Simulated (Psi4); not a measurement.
**Energy and gradient calculation of SnBrClF₂**

System: SnBrClF₂, SMILES [F][Sn]([F])([Cl])[Br].
Method: PBE/def2-SVP, RKS, core potentials def2 (Psi4 1.11).

The geometry comes from this level: PBE0-D4/def2-TZVP.

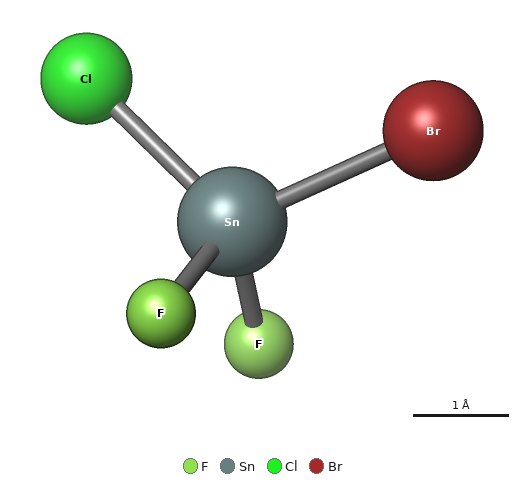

**Figure 1.** The structure (ball-and-stick view, seen at a tilt). Sticks mark near contacts.

**Input (calc.py)**
```python
import psi4

psi4.set_memory('1600 MB')
psi4.set_num_threads(1)
psi4.set_output_file('output.dat', False)

m = psi4.geometry("""
0 1
F     -0.065500    -0.337000     1.880400
Sn     0.030000    -0.051300     0.015600
F      1.519600    -1.062500    -0.556200
Cl    -1.841900    -0.915100    -0.945000
Br     0.407600     2.292200    -0.436400
symmetry c1
""")

psi4.set_options({
    'basis': 'def2-SVP',
    'scf_type': 'df',
    'level_shift': 0.5,
})

e_tot, wfn = psi4.gradient("pbe", return_wfn=True)
print('gradient / Eh bohr^-1')
print(e_tot.np.round(6))
print(f'energy = {wfn.energy():.10f} Eh')
```

Hardware: 1 thread of AMD EPYC (Zen 3), 192 GiB of memory available, shared host.

Launched with:
```bash
python calc.py
```

**Output**
```
Psi4 1.11 release

gradient() will perform analytic gradient computation.

   => Loading Basis Set <=

    Name: DEF2-SVP
    Role: ORBITAL
    Keyword: BASIS

    !!!  WARNING: ECP capability is in beta. Please check occupations closely.  !!!

         ---------------------------------------------------------
                                   SCF
                              RKS Reference
                        1 Threads,   1525 MiB Core
         ---------------------------------------------------------

  ==> Geometry <==

    Molecular point group: c1
    Full point group: C1

    Geometry (in Angstrom), charge = 0, multiplicity = 1:

       Center              X                  Y                   Z               Mass
    ------------   -----------------  -----------------  -----------------  -----------------
         F           -0.061749363404    -0.764385087767     2.029257332572    18.998403162730
         SN           0.033750636596    -0.478685087767     0.164457332572   119.902201630000
         F            1.523350636596    -1.489885087767    -0.407342667428    18.998403162730
         CL          -1.838149363404    -1.342485087767    -0.796142667428    34.968852682000
         BR           0.411350636596     1.864814912233    -0.287542667428    78.918337600000

  Running in c1 symmetry.

  Rotational constants: A =      0.06737  B =      0.03108  C =      0.02710 [cm^-1]
  Rotational constants: A =   2019.65000  B =    931.80557  C =    812.41724 [MHz]
  Nuclear repulsion =  602.673241956847960

  Charge       = 0
  Multiplicity = 1
  Electrons    = 92
  Nalpha       = 46
  Nbeta        = 46

  ==> Algorithm <==

  SCF Algorithm Type is DF.
  DIIS enabled.
  MOM disabled.
  Fractional occupation disabled.
  Guess Type is SAD.
  Energy threshold   = 1.00e-08
  Density threshold  = 1.00e-08
  Integral threshold = 1.00e-12

  ==> Primary Basis <==

  Basis Set: DEF2-SVP
    Blend: DEF2-SVP
    Number of shells: 42
    Number of basis functions: 104
    Number of Cartesian functions: 112
    Spherical Harmonics?: true
    Max angular momentum: 2

  Core potential: DEF2-SVP
    Number of shells: 4
    Number of ECP primitives: 18
    Number of ECP core electrons: 28
    Max angular momentum: 3

  ==> DFT Potential <==

   => LibXC <=

    Version 7.1.2

   => Composite Functional: PBE <=

    PBE GGA Exchange-Correlation Functional

    Deriv               =              1
    GGA                 =           TRUE
    Meta                =          FALSE

    Exchange Hybrid     =          FALSE
    MP2 Hybrid          =          FALSE

   => Exchange Functionals <=

    1.0000     XC_GGA_X_PBE

   => Correlation Functionals <=

    1.0000     XC_GGA_C_PBE

   => LibXC Density Thresholds  <==

    XC_GGA_C_PBE:  1.00E-12
    XC_GGA_X_PBE:  1.00E-15

   => Molecular Quadrature <=

    Radial Scheme          =       TREUTLER
    Pruning Scheme         =           NONE
    Nuclear Scheme         =       TREUTLER

    Blocking Scheme        =         OCTREE
    BS radius alpha        =              1
    Pruning alpha          =              1
    Radial Points          =             75
    Spherical Points       =            302
    Total Points           =         106790
    Total Blocks           =            892
    Max Points             =            256
    Max Functions          =             97
    Weights Tolerance      =       1.00E-15

   => Loading Basis Set <=

    Name: (DEF2-SVP AUX)
    Role: JKFIT
    Keyword: DF_BASIS_SCF

  ==> Integral Setup <==

  DFHelper Memory: AOs need 0.062 GiB; user supplied 0.919 GiB.
  SCF_SUBTYPE=INCORE selected. In-core MEM_DF algorithm will be used.
  Using in-core AOs.

  ==> MemDFJK: Density-Fitted J/K Matrices <==

    J tasked:                   Yes
    K tasked:                    No
    wK tasked:                   No
    Memory [MiB]:               940
    Algorithm:                 Core
    Schwarz Cutoff:           1E-12
    Mask sparsity (%):      10.8543
    Fitting Condition:        1E-10

   => Auxiliary Basis Set <=

  Basis Set: (DEF2-SVP AUX)
    Blend: DEF2-UNIVERSAL-JKFIT
    Number of shells: 194
    Number of basis functions: 766
    Number of Cartesian functions: 1021
    Spherical Harmonics?: true
    Max angular momentum: 5

  Cached 100.0% of DFT collocation blocks in 0.199 [GiB].

  Minimum eigenvalue in the overlap matrix is 2.0634284221E-02.
  Reciprocal condition number of the overlap matrix is 6.0081172379E-03.
    Using symmetric orthogonalization.

  ==> Pre-Iterations <==

  SCF Guess: Superposition of Atomic Densities via on-the-fly atomic UHF (no occupation information).

   -------------------------
    Irrep   Nso     Nmo
   -------------------------
     A        104     104
   -------------------------
    Total     104     104
   -------------------------

  ==> Iterations <==

                           Total Energy        Delta E     RMS |[F,P]|

   @DF-RKS iter SAD: -3444.41430286531840   -3.44441e+03   0.00000e+00
   @DF-RKS iter   1: -3446.62586331570856   -2.21156e+00   1.49685e-02 ADIIS/DIIS/SHIFT
   @DF-RKS iter   2: -3446.86954067232818   -2.43677e-01   1.14105e-02 ADIIS/DIIS/SHIFT
   @DF-RKS iter   3: -3447.08101838313905   -2.11478e-01   1.88259e-03 ADIIS/DIIS
   @DF-RKS iter   4: -3447.09064835061190   -9.62997e-03   5.74622e-04 ADIIS/DIIS
   @DF-RKS iter   5: -3447.09197024153673   -1.32189e-03   2.59414e-04 ADIIS/DIIS
   @DF-RKS iter   6: -3447.09229326849618   -3.23027e-04   7.01766e-05 DIIS
   @DF-RKS iter   7: -3447.09232057004738   -2.73016e-05   2.13003e-05 DIIS
   @DF-RKS iter   8: -3447.09232365582602   -3.08578e-06   5.75669e-06 DIIS
   @DF-RKS iter   9: -3447.09232382940218   -1.73576e-07   1.44023e-06 DIIS
   @DF-RKS iter  10: -3447.09232384162715   -1.22250e-08   2.39773e-07 DIIS
   @DF-RKS iter  11: -3447.09232384192455   -2.97405e-10   1.40780e-07 DIIS
   @DF-RKS iter  12: -3447.09232384200232   -7.77618e-11   3.33103e-08 DIIS
   @DF-RKS iter  13: -3447.09232384200368   -1.36424e-12   5.31270e-09 DIIS
  Energy and wave function converged.

  ==> Post-Iterations <==

   Electrons on quadrature grid:
      Ntotal   =   91.9999427763 ; deviation = -5.722e-05

    Orbital Energies [Eh]
    ---------------------

    Doubly Occupied:

       1A   -480.977612     2A   -100.670952     3A    -61.818488
       4A    -55.748961     5A    -55.745580     6A    -55.745567
       7A    -24.256107     8A    -24.256100     9A     -9.206555
      10A     -8.443465    11A     -7.036261    12A     -7.026989
      13A     -7.026981    14A     -6.323600    15A     -6.311941
      16A     -6.311907    17A     -4.984678    18A     -3.367436
      19A     -3.366084    20A     -3.365399    21A     -2.525492
      22A     -2.522267    23A     -2.522262    24A     -2.513674
      25A     -2.513658    26A     -1.089077    27A     -1.075573
      28A     -1.036096    29A     -1.029507    30A     -1.028906
      31A     -1.002469    32A     -0.973172    33A     -0.770973
      34A     -0.739021    35A     -0.502892    36A     -0.400499
      37A     -0.396648    38A     -0.391972    39A     -0.349535
      40A     -0.347364    41A     -0.344178    42A     -0.339149
      43A     -0.316388    44A     -0.315030    45A     -0.299704
      46A     -0.298282

    Virtual:

      47A     -0.148528    48A     -0.028408    49A     -0.017836
      50A     -0.000005    51A      0.091436    52A      0.146076
      53A      0.195995    54A      0.206565    55A      0.254648
      56A      0.279419    57A      0.319011    58A      0.369781
      59A      0.402325    60A      0.405848    61A      0.468396
      62A      0.485282    63A      0.506045    64A      0.526340
      65A      0.546025    66A      0.590323    67A      0.624422
      68A      0.628851    69A      0.696563    70A      0.710508
      71A      0.723008    72A      0.742802    73A      0.790877
      74A      0.870474    75A      0.889811    76A      0.938436
      77A      1.102965    78A      1.124473    79A      1.168501
      80A      1.183696    81A      1.194851    82A      1.269506
      83A      1.300837    84A      1.590681    85A      1.618151
      86A      2.944702    87A      2.967163    88A      2.967893
      89A      2.972799    90A      2.977576    91A      2.998913
      92A      3.000594    93A      3.033196    94A      3.090799
      95A      3.097774    96A      3.276520    97A      3.280507
      98A      3.326603    99A      3.331299   100A      3.482151
     101A     15.034795   102A     15.076583   103A     15.162995
     104A     51.730024

    Final Occupation by Irrep:
              A
    DOCC [    46 ]
    NA   [    46 ]
    NB   [    46 ]

  @DF-RKS Final Energy: -3447.09232384200368

   => Energetics <=

    Nuclear Repulsion Energy =            602.6732419568479600
    One-Electron Energy =               -6073.4964255015456729
    Two-Electron Energy =                2181.6466957269808518
    DFT Exchange-Correlation Energy =    -157.9158360242869605
    Empirical Dispersion Energy =           0.0000000000000000
    VV10 Nonlocal Energy =                  0.0000000000000000
    Total Energy =                      -3447.0923238420036796

Computation Completed

Properties will be evaluated at   0.000000,   0.000000,   0.000000 [a0]

Properties computed using the SCF density matrix

 Multipole Moments:

 ------------------------------------------------------------------------------------
     Multipole            Electronic (a.u.)      Nuclear  (a.u.)        Total (a.u.)
 ------------------------------------------------------------------------------------

 L = 1.  Multiply by 2.5417464519 to convert [e a0] to [Debye]
 Dipole X            :          5.3175638           -5.5828962           -0.2653324
 Dipole Y            :        -21.4832850           21.9714147            0.4881297
 Dipole Z            :          9.8547384          -10.1726327           -0.3178943
 Magnitude           :                                                    0.6401005

 ------------------------------------------------------------------------------------

	total time  =          9 seconds =       0.15 minutes

         ------------------------------------------------------------
                                   SCF GRAD
         ------------------------------------------------------------

  ==> Geometry <==

    Molecular point group: c1
    Full point group: C1

    Geometry (in Angstrom), charge = 0, multiplicity = 1:

       Center              X                  Y                   Z               Mass
    ------------   -----------------  -----------------  -----------------  -----------------
         F           -0.061749363404    -0.764385087767     2.029257332572    18.998403162730
         SN           0.033750636596    -0.478685087767     0.164457332572   119.902201630000
         F            1.523350636596    -1.489885087767    -0.407342667428    18.998403162730
         CL          -1.838149363404    -1.342485087767    -0.796142667428    34.968852682000
         BR           0.411350636596     1.864814912233    -0.287542667428    78.918337600000

  Nuclear repulsion =  602.673241956847960

  ==> Basis Set <==

  Basis Set: DEF2-SVP
    Blend: DEF2-SVP
    Number of shells: 42
    Number of basis functions: 104
    Number of Cartesian functions: 112
    Spherical Harmonics?: true
    Max angular momentum: 2

  Core potential: DEF2-SVP
    Number of shells: 4
    Number of ECP primitives: 18
    Number of ECP core electrons: 28
    Max angular momentum: 3

  ==> DFJKGrad: Density-Fitted SCF Gradients <==

    Gradient:                    1
    J tasked:                  Yes
    K tasked:                   No
    wK tasked:                  No
    Integrals threads:           1
    Memory [MiB]:             1144
    Schwarz Cutoff:          1E-12
    Fitting Condition:       1E-10

   => Auxiliary Basis Set <=

  Basis Set: (DEF2-SVP AUX)
    Blend: DEF2-UNIVERSAL-JKFIT
    Number of shells: 194
    Number of basis functions: 766
    Number of Cartesian functions: 1021
    Spherical Harmonics?: true
    Max angular momentum: 5

  ==> DFT Potential <==

   => LibXC <=

    Version 7.1.2

   => Composite Functional: PBE <=

    PBE GGA Exchange-Correlation Functional

    Deriv               =              1
    GGA                 =           TRUE
    Meta                =          FALSE

    Exchange Hybrid     =          FALSE
    MP2 Hybrid          =          FALSE

   => Exchange Functionals <=

    1.0000     XC_GGA_X_PBE

   => Correlation Functionals <=

    1.0000     XC_GGA_C_PBE

   => LibXC Density Thresholds  <==

    XC_GGA_C_PBE:  1.00E-12
    XC_GGA_X_PBE:  1.00E-15

   => Molecular Quadrature <=

    Radial Scheme          =       TREUTLER
    Pruning Scheme         =           NONE
    Nuclear Scheme         =       TREUTLER

    Blocking Scheme        =         OCTREE
    BS radius alpha        =              1
    Pruning alpha          =              1
    Radial Points          =             75
    Spherical Points       =            302
    Total Points           =         106790
    Total Blocks           =            892
    Max Points             =            256
    Max Functions          =             97
    Weights Tolerance      =       1.00E-15

  -Total Gradient:
     Atom            X                  Y                   Z
    ------   -----------------  -----------------  -----------------
       1        0.001191993220     0.003837645791    -0.026758700299
       2        0.005938392676    -0.011387060449     0.007277603205
       3       -0.021500319330     0.014217765045     0.008146573864
       4        0.016162269682     0.006865033349     0.008470133419
       5       -0.002145079187    -0.014723603799     0.002988915956

	total time  =          3 seconds =       0.05 minutes
```

**Standard output**
```
gradient / Eh bohr^-1
[[ 0.001192  0.003838 -0.026759]
 [ 0.005938 -0.011387  0.007278]
 [-0.0215    0.014218  0.008147]
 [ 0.016162  0.006865  0.00847 ]
 [-0.002145 -0.014724  0.002989]]
energy = -3447.0923238420 Eh
```

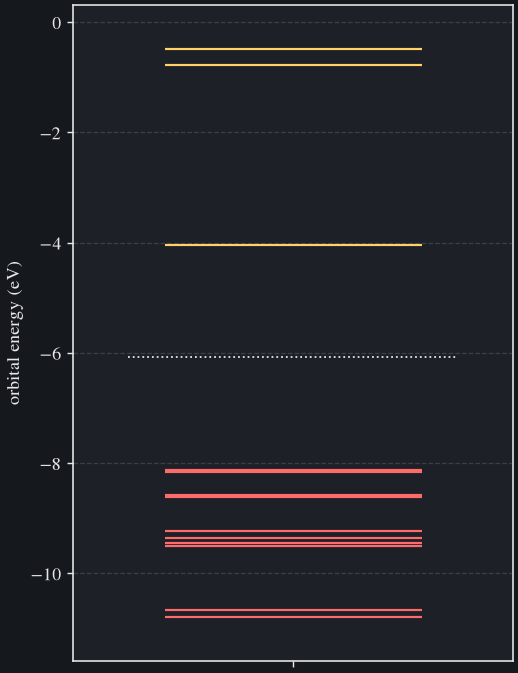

**Figure 2.** Orbital energies near the frontier; the dotted line parts filled from empty levels, and levels within 0.02 eV of each other stand side by side. Highest filled −8.12 eV, lowest empty −4.04 eV, 4.08 eV apart.

**Summary**

- outcome: converged
- total energy: −3447.092324 hartree
- basis functions: 104
- largest force: 1.391 eV/Å
- HOMO: −8.12 eV
- LUMO: −4.04 eV
- dipole moment: 1.63 D
- wall time: 14 s
- peak memory: 0.48 GiB
